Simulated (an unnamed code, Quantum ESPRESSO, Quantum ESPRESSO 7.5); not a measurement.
**1T-SrClBr, 1 layer against a metal electrode**

How does the Fermi level of 1T-SrClBr, 1 layer move as charge is added against a counter-electrode?

Calculated with Quantum ESPRESSO 7.5; plane-wave DFT, PBE, GBRV ultrasoft pseudopotentials (geometry by the unnamed code with PAW datasets; geometry under PBE).

### 1. The starting structure

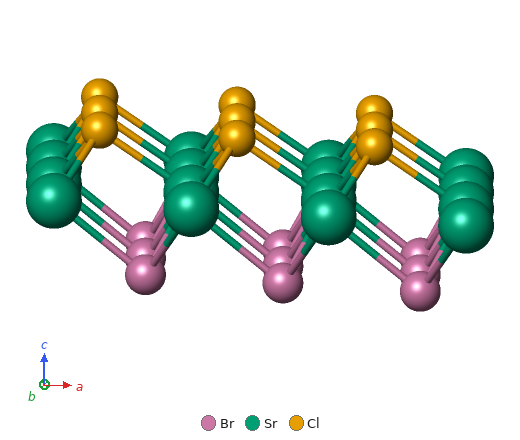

Start, viewed nearly edge on; bromine pink, strontium teal, chlorine orange. 3×3×1 cells are drawn. Some periodic images of atoms are drawn too.

The cell holds 3 atoms: 1 Br, 1 Sr and 1 Cl. Its edges and angles: a = 4.133 Å, b = 4.133 Å, c = 19.570 Å, α = 90.0°, β = 90.0°, γ = 120.0°. It derives from SrClBr. Vacuum lies along c.

This sheet is a model structure: its symmetry is held, and its stability is not tested here.

### 2. Geometry from the unnamed code

The geometry comes first, from a plane-wave PAW code, so that the later runs on this slab share one structure.

Input file input.yaml:

```yaml
crystal:
  lattice:
    - [4.133165, 0.0, 0.0]
    - [-2.0665825, 3.579425888, 0.0]
    - [0.0, 0.0, 19.5701222601]
  atoms:
    - { symbol: Br, position: [0.6666666667, 0.3333333333, 0.4087864089] }
    - { symbol: Sr, position: [0.0, 0.0, 0.5076838049] }
    - { symbol: Cl, position: [0.3333333333, 0.6666666667, 0.5912135911] }
kpoints:
  mp_grid: { grid: [6, 6, 1] }
hamiltonian:
  xc: pbe
scf:
  occupations: { method: fermi_dirac, width: 0.05 }
  convergence: { dr2_threshold: 1.0e-08 }
efield:
  axis: 3
  dipole_correction: true
  ramp_position: 0.97
  ramp_width: 0.04
relax:
  f_tol: 0.01
  cell: { fix: [c, alpha, beta] }
output:
  write_potential: true
  write_density: true
  volumetric_format: npy
```

Command:

```sh
dft run input.yaml --threads 4 --pin off --max-ram 8192MiB --backend cpu --events-out ev --progress --plain --runs-dir out
```

Numbers of over 12 decimals in the logs are rounded to 6 here.

What it wrote:

```text
Warning: relax.cell: scf.convergence.dr2_threshold = 1e-8 eV is looser than the 3e-10 eV advised for a relaxation that steers and ends on the stress (1e-10 eV for each atom of the cell: 3). What an SCF threshold leaves in a stress goes as its square root, and in the free energy as the threshold itself, and one threshold admits the most on a small cell: [figures from the program's tests cut] Set scf.convergence.dr2_threshold to 3e-10 eV or tighter. The threshold is an SCF's pass mark: one that does not reach it within its budget of iterations ends unconverged, or closes short of it on a stop that the run arms, and scf.convergence.dr2_threshold's page says what that costs each kind of run
Engine: dft, aarch64-unknown-linux-gnu
Pseudopotentials: kind: paw
Pseudopotential: Br, paw, valence charge 7, recommended cutoff 420 eV (normal), Br.paw
Pseudopotential: Sr, paw, valence charge 10, recommended cutoff 420 eV (normal), Sr.paw
Pseudopotential: Cl, paw, valence charge 7, recommended cutoff 420 eV (normal), Cl.paw
Functional definition: PBE
  parameter kappa = 0.804
  parameter beta = 0.066725
  exchange = pbe_x(kappa = kappa, mu = beta*pi^2/3)
  correlation = pbe_c(beta = beta)
Crystal: 3 atoms, lattice volume = 289.527 Å³
Basis set: ecut = 420 eV, 5609 PW (Γ), exchange–correlation on 60×60×270 points (8 copies of the dense FFT grid, shifted against one another)
Bands: 16, of which v1, the nominal top of the filled ones, is band 12 counted from 1 (11 counted from 0)
Symmetry: 6 space group operations
Space group: P3m1 (ITA 156), of the structure as read, at distance tolerance 6.6e-5 Å
k-points: 7 of 36 (time reversal used)
Non-local potential: Br, projectors of the file, l = 0: 2, l = 1: 2, l = 2: 2
Non-local potential: Sr, projectors of the file, l = 0: 3, l = 1: 2, l = 2: 2
Non-local potential: Cl, projectors of the file, l = 0: 2, l = 1: 2, l = 2: 2
PAW form: soft (Blöchl's): semilocal exchange-correlation on the pseudo side does not see the compensation charge
PAW one-centre angular grid: Br, 110 points (default); XC on 64 Gauss nodes
PAW one-centre angular grid: Sr, 110 points (default); XC on 64 Gauss nodes
PAW one-centre angular grid: Cl, 110 points (default); XC on 64 Gauss nodes
Initial density: superposition of atomic densities (neutral atoms: chi_scale 0, normalization atom), corrected by the library's trained network
Initial wavefunctions: pseudopotential atomic-orbital guess
Functional: x = pbe(κ = 0.804, μ = 0.219515), c = pbe(β = 0.066725)
SCF iter   1: F=—  HF=-7413.511091 eV  |F-HF|=—  |Δ(HF+E_count)|=         —  Δρ=5.45e-4  dr2=6.89e-3  ethr=1.77e-3  p=0.035 e·Å  D=2.17e-2 V/Å  ΔV_dip=-0.42 eV  dr2_dipole=1.75e-5  V_vac-E_F(+/−)=4.83/5.25 eV  ⟨swp⟩=13.7  Hψ=1127  notcnv=0
efield: sawtooth ramp at fractional position 0.9700 (set: `efield.ramp_position`, or a place that a band, a saddle search or an elastic batch's reference lends), width 0.0400; the density the first Hamiltonian is built on has a dipole p = 0.035 e·Å; the dipole correction subtracts the counter field D = 2.17e-2 V/Å, which shifts the + side's vacuum level by -0.42 eV against the − side's; the planar-averaged density in the ramp window peaks in size at 3.7e-6 e/Å³
preconditioner: auto → Resta (q_TF=auto, 1.802 Å⁻¹)  ε∞=1.6  [insulator: Δε(μ)=4.510 eV  Ē_g=13.522 eV  σ=0.050 eV  W_gap=1.00  n_scr=28 (ndim 8)  ℏωp=10.2 eV  f_vac=0.645  D(μ)=0.00/eV (n_scr^D=0)  ε∞_Penn≈1.6  vacuum switching on, ρ_ref=1.3e-2 e/Å³]
SCF iter   2: F=—  HF=-7413.514868 eV  |F-HF|=—  |Δ(HF+E_count)|=   3.78e-3  Δρ=7.09e-4  dr2=5.10e-3  ethr=2.87e-5  p=0.036 e·Å  D=2.24e-2 V/Å  ΔV_dip=-0.44 eV  dr2_dipole=3.93e-5  V_vac-E_F(+/−)=4.97/5.41 eV  ⟨swp⟩=2.4  Hψ=273  notcnv=0
SCF iter   3: F=—  HF=-7413.513889 eV  |F-HF|=—  |Δ(HF+E_count)|=   9.79e-4  Δρ=2.99e-4  dr2=7.56e-4  ethr=2.13e-5  p=0.034 e·Å  D=2.10e-2 V/Å  ΔV_dip=-0.41 eV  dr2_dipole=5.91e-7  V_vac-E_F(+/−)=4.97/5.38 eV  ⟨swp⟩=2.3  Hψ=143  notcnv=0
SCF iter   4: F=—  HF=-7413.514525 eV  |F-HF|=—  |Δ(HF+E_count)|=   6.36e-4  Δρ=1.89e-4  dr2=3.42e-4  ethr=3.15e-6  p=0.034 e·Å  D=2.11e-2 V/Å  ΔV_dip=-0.41 eV  dr2_dipole=1.16e-5  V_vac-E_F(+/−)=5.00/5.41 eV  ⟨swp⟩=2.6  Hψ=224  notcnv=0
SCF iter   5: F=—  HF=-7413.514456 eV  |F-HF|=—  |Δ(HF+E_count)|=   6.85e-5  Δρ=7.68e-5  dr2=8.10e-5  ethr=1.43e-6  p=0.031 e·Å  D=1.97e-2 V/Å  ΔV_dip=-0.38 eV  dr2_dipole=1.67e-6  V_vac-E_F(+/−)=5.03/5.41 eV  ⟨swp⟩=2.0  Hψ=133  notcnv=0
SCF iter   6: F=—  HF=-7413.514447 eV  |F-HF|=—  |Δ(HF+E_count)|=   8.94e-6  Δρ=3.58e-5  dr2=1.71e-5  ethr=3.38e-7  p=0.032 e·Å  D=1.99e-2 V/Å  ΔV_dip=-0.39 eV  dr2_dipole=3.61e-8  V_vac-E_F(+/−)=5.03/5.42 eV  ⟨swp⟩=2.0  Hψ=125  notcnv=0
SCF iter   7: F=—  HF=-7413.514446 eV  |F-HF|=—  |Δ(HF+E_count)|=   1.85e-6  Δρ=1.48e-5  dr2=2.48e-6  ethr=7.13e-8  p=0.032 e·Å  D=1.99e-2 V/Å  ΔV_dip=-0.39 eV  dr2_dipole=2.51e-11  V_vac-E_F(+/−)=5.03/5.42 eV  ⟨swp⟩=2.0  Hψ=134  notcnv=0
SCF iter   8: F=—  HF=-7413.514501 eV  |F-HF|=—  |Δ(HF+E_count)|=   5.58e-5  Δρ=4.26e-6  dr2=1.61e-7  ethr=1.03e-8  p=0.032 e·Å  D=1.98e-2 V/Å  ΔV_dip=-0.39 eV  dr2_dipole=2.05e-9  V_vac-E_F(+/−)=5.04/5.42 eV  ⟨swp⟩=2.7  Hψ=200  notcnv=0
SCF iter   9: F=—  HF=-7413.514501 eV  |F-HF|=—  |Δ(HF+E_count)|=   3.66e-8  Δρ=1.38e-6  dr2=1.69e-8  ethr=6.69e-10  p=0.032 e·Å  D=1.98e-2 V/Å  ΔV_dip=-0.39 eV  dr2_dipole=7.46e-11  V_vac-E_F(+/−)=5.04/5.42 eV  ⟨swp⟩=2.1  Hψ=154  notcnv=0
SCF iter  10: F=-7413.514501 eV  HF=-7413.514501 eV  |F-HF|=2.73e-11  |Δ(HF+E_count)|=   5.51e-9  Δρ=1.84e-7  dr2=1.68e-10  ethr=4.17e-11  p=0.032 e·Å  D=1.98e-2 V/Å  ΔV_dip=-0.39 eV  dr2_dipole=3.72e-13  V_vac-E_F(+/−)=5.04/5.42 eV  ⟨swp⟩=10.6  Hψ=832  notcnv=0
SCF 1 converged in 10 iterations: F = -7413.514501 eV  dr2 = 1.68e-10
  greatest PAW one-centre occupation: 0.987 electrons in one spin orbital (limit 2), on the Sr atom at site 1 (counted from 0), in its partial waves of l = 0
relax step   1: F+E_penalty+E_count = -7413.51450122 eV  Δ(F+E_penalty+E_count) = +0.000e0 eV  max|allowed force component| = 5.212e-1 eV/Å  Δτ_max = 0.0000 Å  P = +0.364 GPa  Ω = 289.527 Å³  fix = [c, alpha, beta]  reactions: c -0.808 GPa  (10 SCF iters, accepted)
Crystal: 3 atoms, lattice volume = 310.361 Å³
Basis set: ecut = 420 eV, 6035 PW (Γ), exchange–correlation on 60×60×270 points (8 copies of the dense FFT grid, shifted against one another)
Initial density: handed on by an earlier stage of this run
Initial wavefunctions: those handed on with the density
[...]
SCF 3 converged in 7 iterations: F = -7413.758472 eV  dr2 = 4.20e-9
relax step   3: F+E_penalty+E_count = -7413.75847245 eV  Δ(F+E_penalty+E_count) = -6.646e-2 eV  max|allowed force component| = 1.331e-1 eV/Å  Δτ_max = 0.0853 Å  P = +0.280 GPa  Ω = 331.434 Å³  energy of the carried Pulay correction = -3.887e-4 eV  fix = [c, alpha, beta]  reactions: c +0.110 GPa  (7 SCF iters, accepted)
[...]
relax step   4: F+E_penalty+E_count = -7413.77272199 eV  Δ(F+E_penalty+E_count) = -1.425e-2 eV  max|allowed force component| = 4.737e-2 eV/Å  Δτ_max = 0.0498 Å  P = +0.067 GPa  Ω = 344.792 Å³  energy of the carried Pulay correction = -5.019e-4 eV  fix = [c, alpha, beta]  reactions: c +0.057 GPa  (7 SCF iters, accepted)
[...]
relax step   5: F+E_penalty+E_count = -7413.77233001 eV  Δ(F+E_penalty+E_count) = +3.920e-4 eV  max|allowed force component| = 9.437e-2 eV/Å  Δτ_max = 0.0195 Å  P = -0.039 GPa  Ω = 347.015 Å³  energy of the carried Pulay correction = -5.203e-4 eV  fix = [c, alpha, beta]  (6 SCF iters, rejected (line search))
[...]
relax step   6: F+E_penalty+E_count = -7413.77336720 eV  Δ(F+E_penalty+E_count) = -6.452e-4 eV  max|allowed force component| = 5.563e-3 eV/Å  Δτ_max = 0.0097 Å  P = +0.004 GPa  Ω = 345.751 Å³  energy of the carried Pulay correction = -5.099e-4 eV  fix = [c, alpha, beta]  reactions: c +0.001 GPa  (6 SCF iters, accepted)
Basis set: ecut = 420 eV, 6755 PW (Γ), exchange–correlation on 64×64×270 points (8 copies of the dense FFT grid, shifted against one another)
Initial wavefunctions: pseudopotential atomic-orbital guess (no wavefunctions were taken with the density)
iter 1 solved again at ethr=1.13e-6 eV; its pass at ethr=3.10e-3 eV (dr2=2.70e-4 eV) is discarded
SCF iter   1: F=—  HF=-7413.774065 eV  |F-HF|=—  |Δ(HF+E_count)|=         —  Δρ=6.81e-5  dr2=1.76e-6  ethr=1.13e-6  p=0.040 e·Å  D=2.10e-2 V/Å  ΔV_dip=-0.41 eV  dr2_dipole=7.68e-12  V_vac-E_F(+/−)=4.71/5.12 eV  ⟨swp⟩=4.0  Hψ=1473  notcnv=0
efield: sawtooth ramp at fractional position 0.9700 (set: `efield.ramp_position`, or a place that a band, a saddle search or an elastic batch's reference lends), width 0.0400; the density the first Hamiltonian is built on has a dipole p = 0.040 e·Å; the dipole correction subtracts the counter field D = 2.10e-2 V/Å, which shifts the + side's vacuum level by -0.41 eV against the − side's; the planar-averaged density in the ramp window peaks in size at 1.8e-7 e/Å³
preconditioner: auto → Resta (q_TF=auto, 1.749 Å⁻¹)  ε∞=1.5  [insulator: Δε(μ)=5.316 eV  Ē_g=13.503 eV  σ=0.050 eV  W_gap=1.00  n_scr=40 (ndim 8)  ℏωp=9.4 eV  f_vac=0.677  D(μ)=0.00/eV (n_scr^D=0)  ε∞_Penn≈1.5  vacuum switching on, ρ_ref=1.3e-2 e/Å³]
SCF iter   2: F=—  HF=-7413.774326 eV  |F-HF|=—  |Δ(HF+E_count)|=   2.61e-4  Δρ=3.48e-5  dr2=4.45e-7  ethr=7.34e-9  p=0.040 e·Å  D=2.10e-2 V/Å  ΔV_dip=-0.41 eV  dr2_dipole=2.23e-11  V_vac-E_F(+/−)=4.71/5.12 eV  ⟨swp⟩=2.6  Hψ=212  notcnv=0
SCF iter   3: F=—  HF=-7413.774384 eV  |F-HF|=—  |Δ(HF+E_count)|=   5.81e-5  Δρ=1.95e-6  dr2=2.08e-8  ethr=1.85e-9  p=0.040 e·Å  D=2.10e-2 V/Å  ΔV_dip=-0.41 eV  dr2_dipole=1.44e-10  V_vac-E_F(+/−)=4.71/5.12 eV  ⟨swp⟩=2.0  Hψ=177  notcnv=0
SCF iter   4: F=-7413.774384 eV  HF=-7413.774384 eV  |F-HF|=1.32e-9  |Δ(HF+E_count)|=   9.76e-8  Δρ=5.78e-7  dr2=3.23e-10  ethr=4.17e-11  p=0.040 e·Å  D=2.10e-2 V/Å  ΔV_dip=-0.41 eV  dr2_dipole=3.87e-12  V_vac-E_F(+/−)=4.71/5.12 eV  ⟨swp⟩=14.6  Hψ=982  notcnv=0
SCF 7 converged in 4 iterations: F = -7413.774384 eV  dr2 = 3.23e-10
relax step   7: F+E_penalty+E_count = -7413.77438397 eV  Δ(F+E_penalty+E_count) = -1.017e-3 eV  max|allowed force component| = 5.683e-3 eV/Å  Δτ_max = 0.0000 Å  P = +0.009 GPa  Ω = 345.751 Å³  fix = [c, alpha, beta]  reactions: c +0.001 GPa  stress off target by 1.21e-2 GPa on what of the cell is left free  SCF on the basis re-selected at this cell (its energy is not comparable with the rows above)  (4 SCF iters)
basis re-selected at this cell: Δ(F+E_penalty+E_count) = -1.017e-3 eV, ΔP = +0.005 GPa vs the last step (what re-selecting the basis moved, of the pressure what is left beyond the Pulay correction that the steps carried, after the strain that the cell walked since its last selection, with what the two solves' SCF thresholds leave and, on support functions, any second-order correction that the steps lacked; it is no measure of the basis error at this ecutwfc). The dense FFT grid was sized anew with the basis: this SCF ran on 32×32×135 points, the steps before it on 30×30×135, so part of this shift can come from that change (see relax.cell in the input reference). [rest of the remark cut]
WARN: The output density's exchange-correlation potential varies sharply where the density is thin. Do not read a vacuum level from v_tot or v_xc, or from such a field of the output density. On a cell that repeats whose density bears no net charge and no dipole along the vacuum's axis use v_es (v_loc + v_h of the components); under efield.dipole_correction with no amplitude use v_es + v_field, which holds any externa [...]
SCF converged after 4 iterations
Free energy (F): -7413.774384 eV
Harris-Foulkes:  -7413.774384 eV  (|F-HF|=1.32e-9)
Internal energy: -7413.774384 eV  (E = F + TS)
E sigma→0 (E₀):  -7413.774384 eV
Fermi energy:    -2.137046 eV
Dipole field:    D = 0.020976 V/Å  (p = 0.040080 e·Å, saw-weighted, corrected)
Work function:   Φ+ = 4.7072 eV   Φ− = 5.1177 eV
Levels:          The Fermi level and band energies are counted from a zero that moves with the ramp; work functions are not
--- Per-component energies (eV) ---
  E_band       = -329.543374
  E_kinetic    = 539.612411
  E_local      = -6992.218300  (includes V_loc(G=0)·N_el)
  E_nonlocal   = 300.693708
  E_hartree    = 3130.083595
  E_xc         = -545.697879
  E_vxc        = -388.480049  (∫ρ·V_xc dr)
  E_paw        = -5600.608974  (= ΣΔE_a)
  E_vpaw       = -49.190071  (= ΣTr[D̂ρ^β])
  E_aug_tail   = 0.000089  (compensation charges beyond the density's cutoff)
  E_efield     = 0.000420  (sawtooth field / dipole correction)
  E_vefield    = -0.128422  (∫n·V_field dr)
  E_ewald      = 1754.360546
  E_smearing   = -0.000000  (= −TS)
  E_closure    = -0.000000  (closes the sum)
  Σ components = -7413.774384   (vs F -7413.774384, Δ=0.00e0)
--- Forces (eV/Å), atoms counted from 1 ---
  atom   1  Br    -0.00000000    -0.00000000     0.00158961
  atom   2  Sr     0.00000000     0.00000000    -0.00568315
  atom   3  Cl     0.00000000     0.00000000     0.00409378
  max |Σ_I F_I| component: 2.46e-7 eV/Å
--- Stress (GPa, compression-positive) ---
        0.012147       0.000000      -0.000000
        0.000000       0.012147      -0.000000
       -0.000000      -0.000000       0.001374
  P = ⅓ Tr σ = 0.0086 GPa (0.086 kbar)
--- Band table (eV; the first three rows and the last of 7) ---
  k-point 0: bands = [... 8 lower, -6.0410, -4.9723, -4.8647, -4.8647, 0.4508, 1.5864, 1.5864, 1.8197]
  k-point 1: bands = [... 8 lower, -6.0076, -5.1480, -4.9368, -4.8776, 0.9321, 1.3774, 1.8864, 1.9361]
  k-point 2: bands = [... 8 lower, -5.9476, -5.3765, -5.0642, -4.9165, 0.9353, 2.0237, 2.3554, 2.5563]
  k-point 6: bands = [... 8 lower, -5.9002, -5.3596, -5.2574, -5.0680, 1.7216, 1.7459, 2.1476, 3.3324]
--- Relaxed structure (6 steps of the walk, 5 accepted, 1 SCFs on fresh bases) ---
  F+E_penalty+E_count = -7413.77438397 eV   max|allowed force component| = 5.683e-3 eV/Å   (the final SCF, on the basis selected at the relaxed cell)
  cell:  # Å, volume = 345.7514 Å³
    - [4.516686, 0, 0]
    - [-2.258343, 3.911565, 0]
    - [0, 0, 19.5701222601]
  atoms:
    - { symbol: Br, position: [0.666667, 0.333333, 0.424435] }
    - { symbol: Sr, position: [-2.277441317491125e-19, 0, 0.507034] }
    - { symbol: Cl, position: [0.333333, 0.666667, 0.576215] }
```

Wall time 6.4 s (4 threads of Arm Neoverse V2, shared host); peak memory 0.54 GiB; 23 s of CPU time.

The steps of the relaxation:

```csv
step,energy less that of the first step (eV),largest force component (eV/Å),pressure (GPa),volume (Å³)
1,0.0000,0.5212,0.36,289.53
2,-0.1775,0.0746,0.60,310.36
3,-0.2440,0.1331,0.28,331.43
4,-0.2582,0.0474,0.07,344.79
5,-0.2578,0.0944,-0.04,347.02
6,-0.2589,0.0056,0.00,345.75
7*,-0.2599,0.0057,0.01,345.75
```

Relaxation steps marked * repeat the geometry before them on a plane-wave basis chosen anew for their cell, so energy and pressure can jump there. Relaxation step 5 was tried and not accepted.

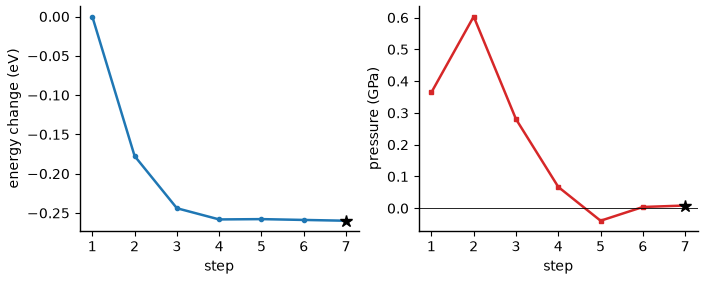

Energy and pressure along the relaxation. Stars mark steps on a basis chosen anew.

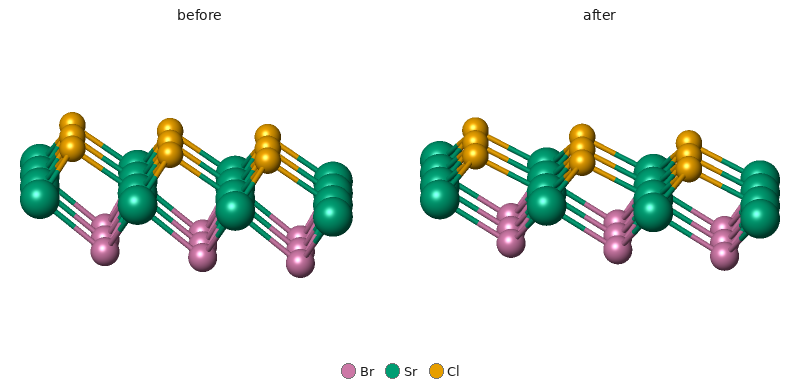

Before and after, at one scale.

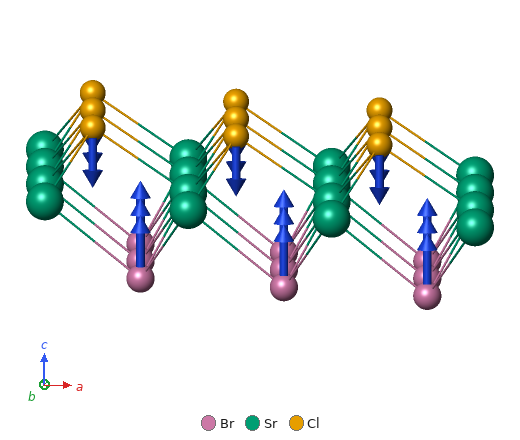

Displacements in the relaxation, exaggerated, measured against the changing cell; the longest in the cell stands for 0.31 Å. 3×3×1 cells are drawn. Some periodic images of atoms are drawn too.

```csv
cell as run,before,after,change
a (Å),4.133,4.517,+9.3 %
b (Å),4.133,4.517,+9.3 %
```

The atoms that moved most (Å, along periodic axes as changes of fractional coordinates times the final cell, across vacuum about the mean position):

```csv
atom,dx,dy,dz,length
Br1,0.000,0.000,0.306,0.306
Cl3,0.000,0.000,-0.294,0.294
Sr2,0.000,0.000,-0.013,0.013
```

The relaxed structure:

```xyz
3
Lattice="4.5167 0.0000 0.0000 -2.2583 3.9116 0.0000 0.0000 0.0000 19.5701" Properties=species:S:1:pos:R:3
Br    2.2583    1.3039    8.3062
Sr    0.0000    0.0000    9.9227
Cl    0.0000    2.6077   11.2766
```

Read from the output:

| Property | Result |
| --- | --- |
| free energy | -7413.7744 eV |
| Fermi energy | -2.137 eV |
| gap by band count | 5.315 eV |
| symmetry operations | 6 |
| dipole along the normal | 0.04008 e·Å |
| vacuum level at the upper face over a Fermi level inside the gap | 4.707 eV |
| vacuum level at the lower face over a Fermi level inside the gap | 5.118 eV |

(Continued in part 2 of 4.)

[Logs are printed without paths, hosts, clocks, repeated set-up lines and the standing remarks that a program may print on its own settings, such as how far it seeks lower states.]

[Hosts, paths, dates, database ids (printed as entryN), source tags and the programs' standing remarks are cut or masked in the printed files.]

[Maps of the electrostatic potential energy from the unnamed code leave out the sawtooth potential of an applied field or a dipole correction, so their vacuum need not be flat; planar profiles and work functions include it.]
